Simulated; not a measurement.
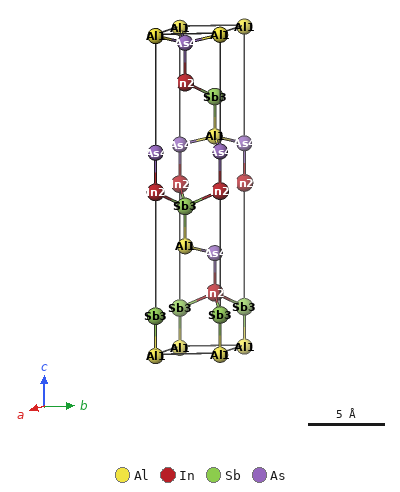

**Figure 1.** The starting structure (ball-and-stick view of the cell 3 times as large as that of the calculation, set on its symmetry axes, seen slightly off an axis; atoms are numbered from 1 in the order of the input). An atom can appear more than once, as a periodic image.

# Run report: AlInSbAs, geometry relaxation (part 1 of 2)

AlInSbAs (R3m, 4 atoms in the cell), computed with DFT PBEsol, scalar-relativistic, plane waves, PAW, no spin polarisation.

It belongs to a series of runs on one base structure; here: cell and atoms relaxed tightly for response. Figures and captions count atoms from 1; the log counts them from 0 in places.

Input file:
```yaml
crystal:
  lattice:
    - [2.1514664503, 1.2421497342, 7.1014610717]
    - [-2.1514664503, 1.2421497342, 7.1014610717]
    - [0.0, -2.4842994684, 7.1014610717]
  atoms:
    - { symbol: Al, position: [0.9947180138, 0.9947180138, 0.9947180138] }
    - { symbol: In, position: [0.5062350728, 0.5062350728, 0.5062350728] }
    - { symbol: Sb, position: [0.1191383999, 0.1191383999, 0.1191383999] }
    - { symbol: As, position: [0.6299085136, 0.6299085136, 0.6299085136] }
basis:
  ecutwfc: 420
kpoints:
  mp_grid: { grid: [12, 12, 12] }
hamiltonian:
  xc: pbesol
scf:
  occupations: { method: fermi_dirac, width: 0.15 }
output:
  forces: true
  stress: true
  eigenvalues: true
relax:
  adjacent_minimum: "off"
  f_tol: 0.001
  max_steps: 60
  cell: { stress_tol: 0.01 }
```

Launched with:
```bash
dft run input.yaml --threads 2 --pin off --max-ram 6144MiB --backend cpu --events-out ev --progress --plain --runs-dir out
```

What the program printed:
```
basis.fft_grid_basis auto: the FFT boxes are laid along the combinations [[1, 0, -1], [0, 1, -1], [0, 0, 1]] of the cell's own vectors, 4.303, 4.303 and 7.523 Å long. The dense box has 30×30×54 points. Along the cell's own vectors, as sized, it would have 54×54×54, 3.24 times as many. Of the 6 symmetry operations that the crystal satisfies within crystal.symmetry.tolerance (time reversal apart; of a slab, those that keep its plane) the dense box along the cell's own vectors carries 6, and the one as laid loses 4 of those. basis.fft_grid_basis: typed keeps the cell's own vectors: state it where this run's energies or levels are differenced outside the engine with another run's, or held beside a run that keeps those vectors.
band count auto-derived: 29 (N_el = 46.0; filled up to band 23; 28 by the electrons, moments and atoms)
Engine: dft, x86_64-unknown-linux-gnu
Pseudopotentials: kind: paw
Pseudopotential: Al, paw, valence charge 3, recommended cutoff 420 eV (normal), Al.paw
Pseudopotential: In, paw, valence charge 13, recommended cutoff 420 eV (normal), In.paw
Pseudopotential: Sb, paw, valence charge 15, recommended cutoff 420 eV (normal), Sb.paw
Pseudopotential: As, paw, valence charge 15, recommended cutoff 420 eV (normal), As.paw
Functional definition: PBEsol
  exchange = pbesol_x
  correlation = pbesol_c
Crystal: 4 atoms, lattice volume = 113.870 Å³
Basis set: ecut = 420 eV, 2225 PW (Γ), FFT grids on a1−a3, a2−a3, a3, exchange–correlation on 60×60×108 points (8 copies of the dense FFT grid, shifted against one another)
Bands: 29, of which v1, the nominal top of the filled ones, is band 23 counted from 1 (22 counted from 0)
Symmetry: 6 space group operations
Space group: R3m (ITA 160), of the structure as read, at distance tolerance 4.8e-5 Å
k-points: 189 of 1728 (time reversal used)
Non-local potential: Al, projectors of the file, l = 0: 2, l = 1: 2, l = 2: 1
Non-local potential: In, projectors of the file, l = 0: 2, l = 1: 2, l = 2: 2, l = 3: 2
Non-local potential: Sb, projectors of the file, l = 0: 2, l = 1: 2, l = 2: 2, l = 3: 2
Non-local potential: As, projectors of the file, l = 0: 2, l = 1: 2, l = 2: 3, l = 3: 1
PAW form: soft (Blöchl's): semilocal exchange-correlation on the pseudo side does not see the compensation charge
PAW frozen core: Al, regenerated for the run's functional, and the local potential with it (the file was generated under x = pbe(κ = 0.804, μ = 0.2195149727645171), c = pbe(β = 0.06672455060314922))
PAW frozen core: In, regenerated for the run's functional, and the local potential with it (the file was generated under x = pbe(κ = 0.804, μ = 0.2195149727645171), c = pbe(β = 0.06672455060314922))
PAW frozen core: Sb, regenerated for the run's functional, and the local potential with it (the file was generated under x = pbe(κ = 0.804, μ = 0.2195149727645171), c = pbe(β = 0.06672455060314922))
PAW frozen core: As, regenerated for the run's functional, and the local potential with it (the file was generated under x = pbe(κ = 0.804, μ = 0.2195149727645171), c = pbe(β = 0.06672455060314922))
PAW one-centre angular grid: Al, 110 points (default); XC on 64 Gauss nodes
PAW one-centre angular grid: In, 590 points (default); XC on 64 Gauss nodes
PAW one-centre angular grid: Sb, 590 points (default); XC on 64 Gauss nodes
PAW one-centre angular grid: As, 590 points (default); XC on 64 Gauss nodes
Initial density: superposition of atomic densities (neutral atoms: chi_scale 0, normalization atom), corrected by the library's trained network
Initial wavefunctions: pseudopotential atomic-orbital guess
Functional: x = pbesol(κ = 0.804, μ = 0.12345679012345678), c = pbesol(β = 0.046)
SCF iter   1: F=—  HF=-17271.630153 eV  |F-HF|=—  |Δ(HF+E_count)|=         —  Δρ=4.07e-3  dr2=6.32e-2  ethr=1.77e-3  ⟨swp⟩=6.5  Hψ=25481  notcnv=0
preconditioner: auto → Kerker (q_TF=auto, 2.346 Å⁻¹)  [metal: Δε(μ)=0.149 eV  Ē_g=11.923 eV  σ=0.150 eV  W_gap=0.24  n_scr=28 (ndim 8)  ℏωp=17.7 eV  f_vac=0.043  D(μ)=0.18/eV (n_scr^D=0)]
SCF iter   2: F=—  HF=-17271.618627 eV  |F-HF|=—  |Δ(HF+E_count)|=   1.15e-2  Δρ=2.59e-3  dr2=3.08e-2  ethr=1.37e-4  ⟨swp⟩=1.0  Hψ=6993  notcnv=0
SCF iter   3: F=—  HF=-17271.611524 eV  |F-HF|=—  |Δ(HF+E_count)|=   7.10e-3  Δρ=1.08e-3  dr2=5.56e-3  ethr=6.69e-5  ⟨swp⟩=3.0  Hψ=10061  notcnv=0
SCF iter   4: F=—  HF=-17271.610236 eV  |F-HF|=—  |Δ(HF+E_count)|=   1.29e-3  Δρ=6.49e-4  dr2=1.58e-3  ethr=1.21e-5  ⟨swp⟩=2.0  Hψ=9557  notcnv=0
SCF iter   5: F=—  HF=-17271.609995 eV  |F-HF|=—  |Δ(HF+E_count)|=   2.41e-4  Δρ=3.25e-4  dr2=1.66e-4  ethr=3.43e-6  ⟨swp⟩=2.0  Hψ=8911  notcnv=0
SCF iter   6: F=—  HF=-17271.609947 eV  |F-HF|=—  |Δ(HF+E_count)|=   4.82e-5  Δρ=1.28e-4  dr2=6.07e-5  ethr=3.62e-7  ⟨swp⟩=2.0  Hψ=9834  notcnv=0
SCF iter   7: F=—  HF=-17271.609937 eV  |F-HF|=—  |Δ(HF+E_count)|=   1.01e-5  Δρ=5.53e-5  dr2=1.31e-5  ethr=1.32e-7  ⟨swp⟩=2.0  Hψ=9678  notcnv=0
SCF iter   8: F=—  HF=-17271.609937 eV  |F-HF|=—  |Δ(HF+E_count)|=   5.68e-7  Δρ=2.27e-5  dr2=1.64e-6  ethr=2.85e-8  ⟨swp⟩=2.0  Hψ=7001  notcnv=0
SCF iter   9: F=-17271.609938 eV  HF=-17271.609938 eV  |F-HF|=3.86e-8  |Δ(HF+E_count)|=   5.91e-7  Δρ=5.70e-6  dr2=9.02e-8  ethr=2.17e-10  ⟨swp⟩=4.4  Hψ=25198  notcnv=0
SCF 1 converged in 9 iterations: F = -17271.609938 eV  dr2 = 9.02e-8
  greatest PAW one-centre occupation: 0.999 electrons in one spin orbital (limit 2), on the As atom at site 3 (counted from 0), in its partial waves of l = 2
relax step   1: F+E_penalty+E_count = -17271.60993787 eV  Δ(F+E_penalty+E_count) = +0.000e0 eV  max|allowed force component| = 3.883e-2 eV/Å  Δτ_max = 0.0000 Å  P = +0.039 GPa  Ω = 113.870 Å³  (9 SCF iters, dr2 threshold 1.00e-7 eV, accepted)
Crystal: 4 atoms, lattice volume = 114.053 Å³
Initial density: handed on by an earlier stage of this run
Initial wavefunctions: those handed on with the density
iter 1 solved again at ethr=6.39e-7 eV; its pass at ethr=3.10e-3 eV (dr2=2.94e-4 eV) is discarded
SCF iter   1: F=—  HF=-17271.609778 eV  |F-HF|=—  |Δ(HF+E_count)|=         —  Δρ=5.61e-4  dr2=3.08e-4  ethr=6.39e-7  ⟨swp⟩=3.0  Hψ=29042  notcnv=0
preconditioner: auto → Kerker (q_TF=auto, 2.345 Å⁻¹)  [metal: Δε(μ)=0.040 eV  Ē_g=11.877 eV  σ=0.150 eV  W_gap=0.07  n_scr=28 (ndim 8)  ℏωp=17.7 eV  f_vac=0.033  D(μ)=0.28/eV (n_scr^D=0)]
SCF iter   2: F=—  HF=-17271.609722 eV  |F-HF|=—  |Δ(HF+E_count)|=   5.64e-5  Δρ=2.97e-4  dr2=1.31e-4  ethr=6.39e-7  ⟨swp⟩=1.7  Hψ=5622  notcnv=0
SCF iter   3: F=—  HF=-17271.609694 eV  |F-HF|=—  |Δ(HF+E_count)|=   2.86e-5  Δρ=6.45e-5  dr2=2.78e-5  ethr=2.85e-7  ⟨swp⟩=1.6  Hψ=5798  notcnv=0
SCF iter   4: F=—  HF=-17271.609691 eV  |F-HF|=—  |Δ(HF+E_count)|=   2.14e-6  Δρ=2.98e-5  dr2=5.92e-6  ethr=6.05e-8  ⟨swp⟩=2.0  Hψ=5952  notcnv=0
SCF iter   5: F=—  HF=-17271.609690 eV  |F-HF|=—  |Δ(HF+E_count)|=   1.14e-6  Δρ=1.16e-5  dr2=4.96e-7  ethr=1.29e-8  ⟨swp⟩=2.3  Hψ=7036  notcnv=0
SCF iter   6: F=-17271.609690 eV  HF=-17271.609690 eV  |F-HF|=3.23e-8  |Δ(HF+E_count)|=   5.78e-8  Δρ=4.82e-6  dr2=5.49e-8  ethr=2.05e-10  ⟨swp⟩=3.3  Hψ=23207  notcnv=0
SCF 2 converged in 6 iterations: F = -17271.609690 eV  dr2 = 5.49e-8
relax step   2: F+E_penalty+E_count = -17271.60969019 eV  Δ(F+E_penalty+E_count) = +2.477e-4 eV  max|allowed force component| = 6.851e-2 eV/Å  Δτ_max = 0.0117 Å  P = -0.126 GPa  Ω = 114.053 Å³  energy of the carried Pulay correction = -3.482e-5 eV  (6 SCF iters, dr2 threshold 9.42e-8 eV, rejected (line search))
Crystal: 4 atoms, lattice volume = 113.904 Å³
iter 1 solved again at ethr=1.86e-7 eV; its pass at ethr=3.10e-3 eV (dr2=8.58e-5 eV) is discarded
SCF iter   1: F=—  HF=-17271.610211 eV  |F-HF|=—  |Δ(HF+E_count)|=         —  Δρ=3.20e-4  dr2=8.79e-5  ethr=1.86e-7  ⟨swp⟩=3.0  Hψ=28049  notcnv=0
preconditioner: auto → Kerker (q_TF=auto, 2.346 Å⁻¹)  [metal: Δε(μ)=0.040 eV  Ē_g=11.883 eV  σ=0.150 eV  W_gap=0.07  n_scr=28 (ndim 8)  ℏωp=17.7 eV  f_vac=0.032  D(μ)=0.27/eV (n_scr^D=0)]
SCF iter   2: F=—  HF=-17271.610196 eV  |F-HF|=—  |Δ(HF+E_count)|=   1.58e-5  Δρ=1.70e-4  dr2=3.62e-5  ethr=1.86e-7  ⟨swp⟩=1.9  Hψ=5660  notcnv=0
SCF iter   3: F=—  HF=-17271.610188 eV  |F-HF|=—  |Δ(HF+E_count)|=   7.90e-6  Δρ=3.54e-5  dr2=7.20e-6  ethr=7.87e-8  ⟨swp⟩=2.0  Hψ=7951  notcnv=0
SCF iter   4: F=—  HF=-17271.610186 eV  |F-HF|=—  |Δ(HF+E_count)|=   1.21e-6  Δρ=1.54e-5  dr2=1.56e-6  ethr=1.57e-8  ⟨swp⟩=2.2  Hψ=7013  notcnv=0
SCF iter   5: F=—  HF=-17271.610186 eV  |F-HF|=—  |Δ(HF+E_count)|=   1.99e-7  Δρ=8.56e-6  dr2=4.06e-7  ethr=3.40e-9  ⟨swp⟩=2.0  Hψ=9808  notcnv=0
SCF iter   6: F=—  HF=-17271.610186 eV  |F-HF|=—  |Δ(HF+E_count)|=   2.12e-7  Δρ=4.48e-6  dr2=5.83e-8  ethr=8.83e-10  ⟨swp⟩=2.0  Hψ=9840  notcnv=0
SCF iter   7: F=—  HF=-17271.610186 eV  |F-HF|=—  |Δ(HF+E_count)|=   2.34e-9  Δρ=1.57e-6  dr2=7.06e-9  ethr=1.27e-10  ⟨swp⟩=2.1  Hψ=6608  notcnv=0
SCF iter   8: F=—  HF=-17271.610186 eV  |F-HF|=—  |Δ(HF+E_count)|=   2.60e-9  Δρ=6.33e-7  dr2=1.20e-9  ethr=1.54e-11  ⟨swp⟩=2.0  Hψ=6871  notcnv=0
SCF iter   9: F=—  HF=-17271.610186 eV  |F-HF|=—  |Δ(HF+E_count)|=  5.64e-10  Δρ=2.71e-7  dr2=1.36e-10  ethr=2.60e-12  ⟨swp⟩=2.5  Hψ=9400  notcnv=0
SCF iter  10: F=—  HF=-17271.610186 eV  |F-HF|=—  |Δ(HF+E_count)|=  5.09e-11  Δρ=8.34e-8  dr2=1.70e-11  ethr=1.00e-12  ⟨swp⟩=2.8  Hψ=9110  notcnv=0
SCF iter  11: F=—  HF=-17271.610186 eV  |F-HF|=—  |Δ(HF+E_count)|=    0.00e0  Δρ=2.03e-8  dr2=1.90e-12  ethr=1.00e-12  ⟨swp⟩=1.0  Hψ=5481  notcnv=0
SCF iter  12: F=-17271.610186 eV  HF=-17271.610186 eV  |F-HF|=3.64e-12  |Δ(HF+E_count)|=    0.00e0  Δρ=1.18e-8  dr2=4.97e-13  ethr=1.00e-12  ⟨swp⟩=5.0  Hψ=19163  notcnv=0
SCF 3 converged in 12 iterations: F = -17271.610186 eV  dr2 = 4.97e-13
relax step   3: F+E_penalty+E_count = -17271.61018608 eV  Δ(F+E_penalty+E_count) = -2.482e-4 eV  max|allowed force component| = 2.374e-3 eV/Å  Δτ_max = 0.0053 Å  P = -0.013 GPa  Ω = 113.904 Å³  energy of the carried Pulay correction = -6.499e-6 eV  (12 SCF iters, accepted)
Crystal: 4 atoms, lattice volume = 113.878 Å³
iter 1 solved again at ethr=7.13e-10 eV; its pass at ethr=3.10e-3 eV (dr2=3.28e-7 eV) is discarded
SCF iter   1: F=—  HF=-17271.610192 eV  |F-HF|=—  |Δ(HF+E_count)|=         —  Δρ=1.49e-5  dr2=2.86e-7  ethr=7.13e-10  ⟨swp⟩=3.0  Hψ=29729  notcnv=0
preconditioner: auto → Kerker (q_TF=auto, 2.346 Å⁻¹)  [metal: Δε(μ)=0.041 eV  Ē_g=11.885 eV  σ=0.150 eV  W_gap=0.07  n_scr=28 (ndim 8)  ℏωp=17.7 eV  f_vac=0.033  D(μ)=0.27/eV (n_scr^D=0)]
SCF iter   2: F=—  HF=-17271.610193 eV  |F-HF|=—  |Δ(HF+E_count)|=   8.82e-7  Δρ=9.11e-6  dr2=1.31e-7  ethr=6.22e-10  ⟨swp⟩=1.2  Hψ=5516  notcnv=0
SCF iter   3: F=—  HF=-17271.610193 eV  |F-HF|=—  |Δ(HF+E_count)|=   2.53e-8  Δρ=1.47e-6  dr2=7.93e-9  ethr=2.85e-10  ⟨swp⟩=2.0  Hψ=6215  notcnv=0
SCF iter   4: F=—  HF=-17271.610193 eV  |F-HF|=—  |Δ(HF+E_count)|=  6.44e-10  Δρ=7.36e-7  dr2=2.09e-9  ethr=1.72e-11  ⟨swp⟩=2.2  Hψ=9327  notcnv=0
SCF iter   5: F=-17271.610193 eV  HF=-17271.610193 eV  |F-HF|=6.58e-10  |Δ(HF+E_count)|=  2.18e-10  Δρ=3.31e-7  dr2=6.46e-10  ethr=1.55e-12  ⟨swp⟩=4.7  Hψ=18704  notcnv=0
SCF 4 converged in 5 iterations: F = -17271.610193 eV  dr2 = 6.46e-10
relax step   4: F+E_penalty+E_count = -17271.61019296 eV  Δ(F+E_penalty+E_count) = -6.881e-6 eV  max|allowed force component| = 1.247e-3 eV/Å  Δτ_max = 0.0004 Å  P = -0.002 GPa  Ω = 113.878 Å³  energy of the carried Pulay correction = -1.593e-6 eV  (5 SCF iters, dr2 threshold 7.12e-10 eV, accepted)
Crystal: 4 atoms, lattice volume = 113.874 Å³
iter 1 solved again at ethr=5.76e-11 eV; its pass at ethr=3.10e-3 eV (dr2=2.65e-8 eV) is discarded
```

Time and hardware: the PBEsol cell relaxation behind this (4 atoms in its input) took 2.7 min (wall time) on 2 threads of Intel Xeon Platinum 8259CL (Skylake/Cascade Lake), with a peak memory of 0.85 GiB. The host was shared with other jobs. The program was a development build.
